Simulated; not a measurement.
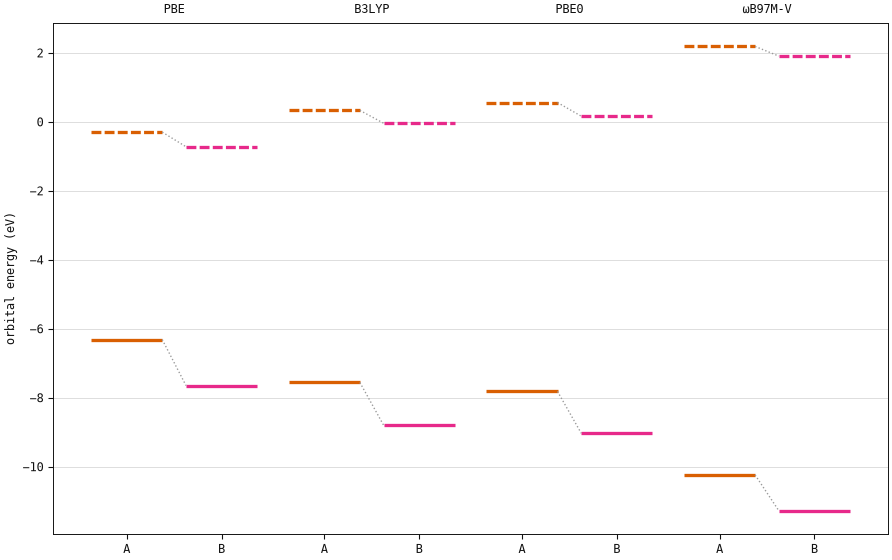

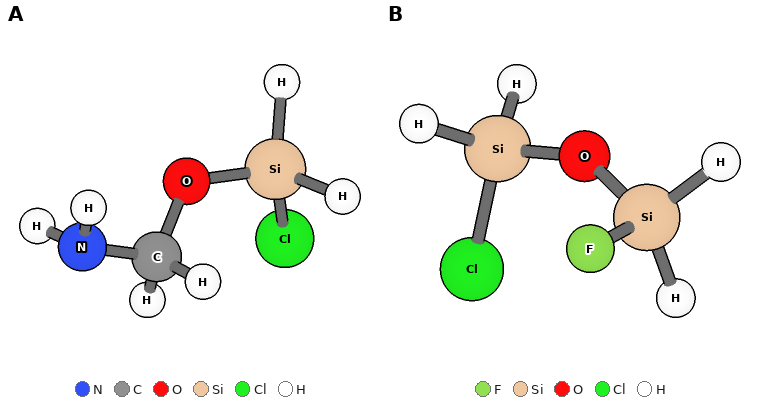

One change: A, CH₆ClNOSi (SMILES NCO[SiH2]Cl), becomes B, Si₂H₄OClF (SMILES F[SiH2]O[SiH2]Cl). CH₄N (bound through C) on O is replaced by SiH₂F (bound through Si). HOMO (solid) and LUMO (dashed) computed in def2-TZVPP at PBE0-D4/def2-TZVP geometries, both minima by their frequencies, gas phase. Empty levels above zero depend strongly on the basis.

Q: What does the change do to HOMO and LUMO?

A: PBE: the HOMO falls by 1.33 eV, the LUMO falls by 0.42 eV, and the separation goes from 6.02 to 6.93 eV. B3LYP: the HOMO falls by 1.24 eV, the LUMO falls by 0.37 eV, and the separation goes from 7.89 to 8.76 eV. PBE0: the HOMO falls by 1.21 eV, the LUMO falls by 0.40 eV, and the separation goes from 8.38 to 9.20 eV. ωB97M-V: the HOMO falls by 1.04 eV, the LUMO falls by 0.28 eV, and the separation goes from 12.43 to 13.18 eV.

Q: Do the functionals agree on the effect?

A: They agree on the direction for both levels; the HOMO shift lies between −1.33 and −1.04 eV and the LUMO shift between −0.42 and −0.28 eV, while the separations themselves differ by up to 6.4 eV between functionals.

Caveats: one conformer of each flexible molecule.
